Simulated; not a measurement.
# Al2B3As5: from a guess to a relaxed structure

Where does this trial cell of Al2B3As5 go when cell and atoms are let free?

Computed with an electronic-structure code (DFT PBE, scalar-relativistic, plane waves, PAW, unless a step's input says otherwise).

### 1 The structure to begin with

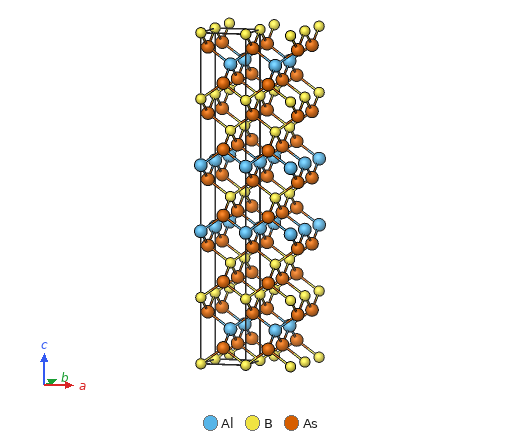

Start, viewed slightly off an axis; aluminium blue, boron yellow, arsenic orange. 2×2×1 cells are drawn. Atoms on the faces are drawn again on the opposite ones. The cell drawn here is the conventional one.

Structure file:

```
CELL_PARAMETERS angstrom
-1.83142 1.83142 12.95011
1.83142 -1.83142 12.95011
1.83142 1.83142 -12.95011
ATOMIC_POSITIONS crystal
Al 0.60000 0.60000 0.00000
Al 0.40000 0.40000 0.00000
B 0.00000 0.00000 0.00000
B 0.80000 0.80000 0.00000
B 0.20000 0.20000 0.00000
As 0.05000 0.55000 0.50000
As 0.45000 0.95000 0.50000
As 0.85000 0.35000 0.50000
As 0.25000 0.75000 0.50000
As 0.65000 0.15000 0.50000
```

The start is an ordering of an alloy on its end members' structure types: elements ordered on the sites of the AlAs type, B/Al on Al (I-4m2, No. 119).

### 2 The guess as it stands, on a coarse mesh

File input.yaml:

```yaml
crystal:
  lattice:
    - [-1.83142258, 1.83142258, 12.95011328]
    - [1.83142258, -1.83142258, 12.95011328]
    - [1.83142258, 1.83142258, -12.95011328]
  atoms:
    - { symbol: Al, position: [0.6, 0.6, 0.0] }
    - { symbol: Al, position: [0.4, 0.4, 0.0] }
    - { symbol: B, position: [0.0, 0.0, 0.0] }
    - { symbol: B, position: [0.8, 0.8, 0.0] }
    - { symbol: B, position: [0.2, 0.2, 0.0] }
    - { symbol: As, position: [0.05, 0.55, 0.5] }
    - { symbol: As, position: [0.45, 0.95, 0.5] }
    - { symbol: As, position: [0.85, 0.35, 0.5] }
    - { symbol: As, position: [0.25, 0.75, 0.5] }
    - { symbol: As, position: [0.65, 0.15, 0.5] }
basis:
  ecutwfc: 420
kpoints:
  mp_grid: { grid: [6, 6, 6] }
hamiltonian:
  xc: pbe
scf:
  occupations: { method: gaussian, width: 0.1 }
  lower_state_search: "off"
output:
  forces: true
  stress: true
  eigenvalues: true
```

On the command line:

```console
> dft run input.yaml --threads 1 --pin off --max-ram 2560MiB --backend cpu --events-out ev --progress --plain --runs-dir out
```

The program printed, cut to the lines that bear on the results:

```text
[...]
SCF converged after 8 iterations
Free energy (F): -25821.410591 eV
[...]
E sigma→0 (E₀):  -25821.410591 eV
Fermi energy:    9.133419 eV
[...]
--- Forces (eV/Å), atoms counted from 1 ---
  atom   1  Al     0.00000000     0.00000000     0.00040829
  atom   2  Al     0.00000000     0.00000000    -0.00040829
  atom   3  B      0.00000000    -0.00000000    -0.00000000
  atom   4  B      0.00000000    -0.00000000    -0.29062602
  atom   5  B      0.00000000     0.00000000     0.29062602
  atom   6  As     0.00000000    -0.00000000    -4.00477415
  atom   7  As    -0.00000000     0.00000000     4.00477415
  atom   8  As     0.00000000     0.00000000    -4.05507705
[...]
--- Stress (GPa, compression-positive) ---
        5.590029      -0.000000       0.000000
       -0.000000       5.590029      -0.000000
        0.000000      -0.000000       4.255354
  P = ⅓ Tr σ = 5.1451 GPa (51.451 kbar)
--- Band table (eV; the first three rows and the last of 30) ---
[...]
```

Run time: 24 s. Hardware: 1 thread of Arm Neoverse V2, shared host; peak memory 0.48 GiB.

From the probe: pressure 5.1 GPa, largest force 4.06 eV/Å, gap on this mesh 1.06 eV. A cheap, loose relaxation comes first.

(Part 1 of 3 ends here.)
